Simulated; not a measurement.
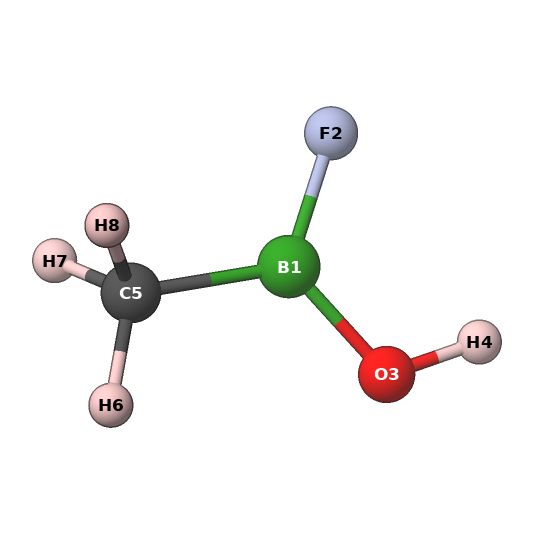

The atoms are numbered. Computed geometry: PBE0-D4/def2-TZVP optimisation.

> Describe the coordination of atom 3.

O3 has 2 neighbours (B1 at 1.35, H4 at 0.96 Å); the arrangement is bent.

> What is the geometry at B1?

B1 has 3 neighbours (F2 at 1.34, O3 at 1.35, C5 at 1.56 Å); the arrangement is trigonal planar.

> How are the neighbours of atom 5 arranged?

C5 has 4 neighbours (B1 at 1.56, H6 at 1.09, H7 at 1.09, H8 at 1.09 Å); the arrangement is tetrahedral.

The PBE0-D4/def2-TZVP run behind this (8 atoms in its input) took 27 s of wall time on 2 threads of Arm Neoverse V1. The host was shared, so the time is rough. The program was a development build.
